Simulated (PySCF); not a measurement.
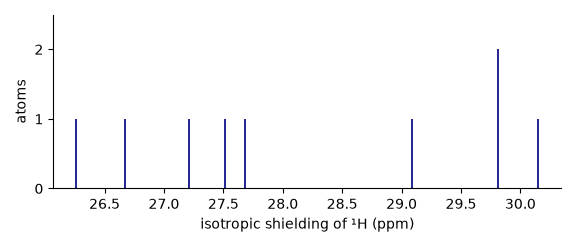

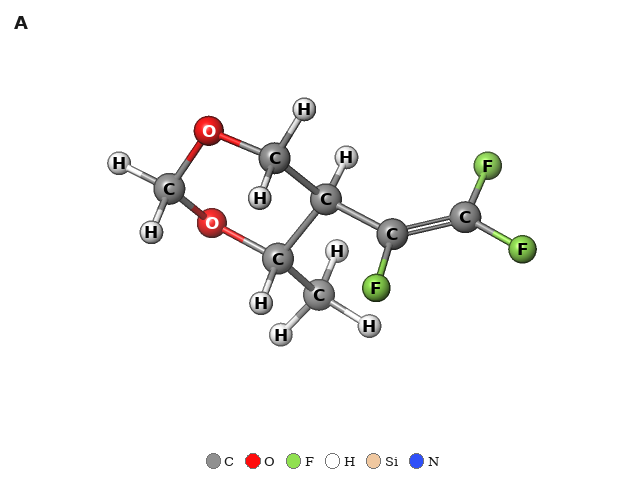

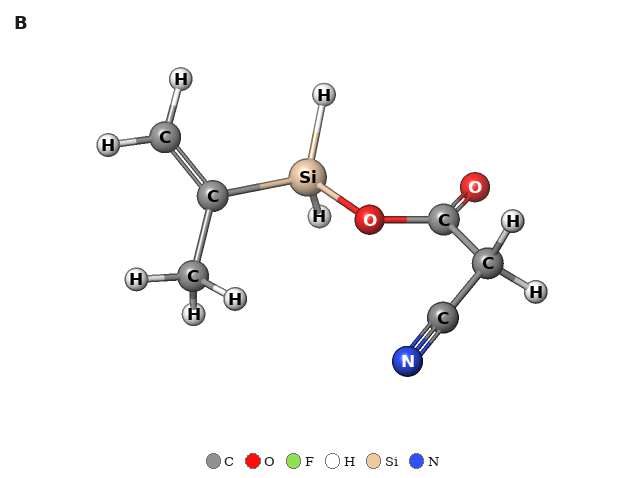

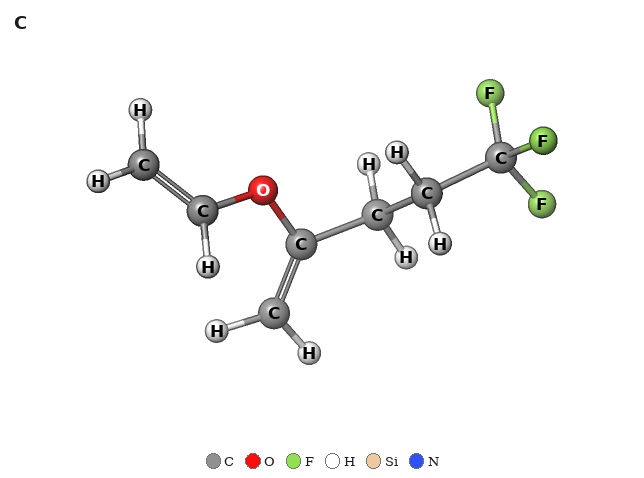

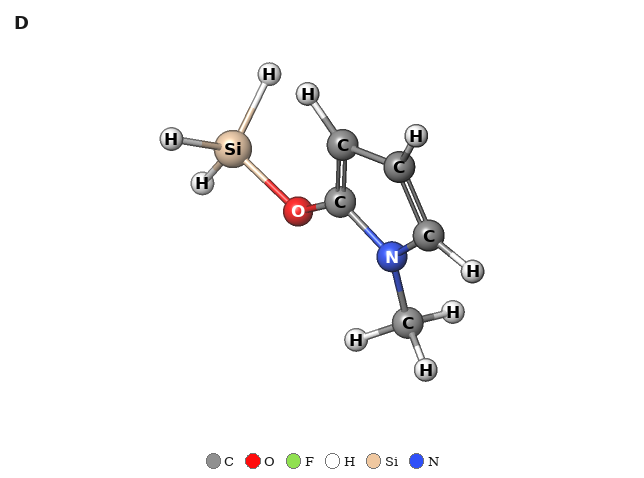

The sticks are computed shieldings of one of the molecules, for one fixed geometry (PBE0-D3(BJ)/def2-SVP) with near-equal lines merged to their mean. Low shielding means a high chemical shift. Method: GIAO PBE0/pcSseg-1 NMR shielding, non-relativistic, IEF-PCM chloroform (PySCF 2.14.0).

**Match the spectrum to a structure.**

A, `C[C@@H]1OCOC[C@H]1C(F)=C(F)F`. Its 9 H atoms give lines at 26.26, 26.67, 27.21, 27.51, 27.68, 29.09, 29.81 (2 atoms), 30.15 ppm.

Time and hardware: 4 timed runs behind this (PBE0/pcSseg-1 NMR shielding; inputs of 17 to 21 atoms) took 86 s to 2.7 min of wall time each, on one thread (processor not recorded).
